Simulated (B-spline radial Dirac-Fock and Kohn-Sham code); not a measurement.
The fermium atom. Computed with a B-spline radial code: Dirac partial waves in the static Dirac–Fock field with Furness–McCarthy exchange, no polarisation or absorption.

Predict the main features of the following plot. Integrated elastic and transport cross sections for electrons against energy.

The elastic and first transport cross sections are 46.4 and 10.6 bohr² at 51.9 eV, 9.35 and 1.76 bohr² at 1.74 keV and 1.43 and 0.0167 bohr² at 59.7 keV. Their ratio goes from 4.4 through a lowest value of 2.0 at 194 eV and then grows to 85 as the scattering turns forward. The model is rough under about 200 eV.

Here it is:

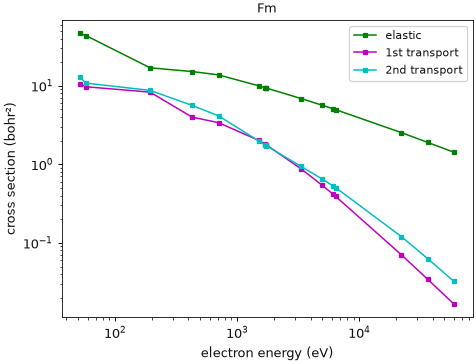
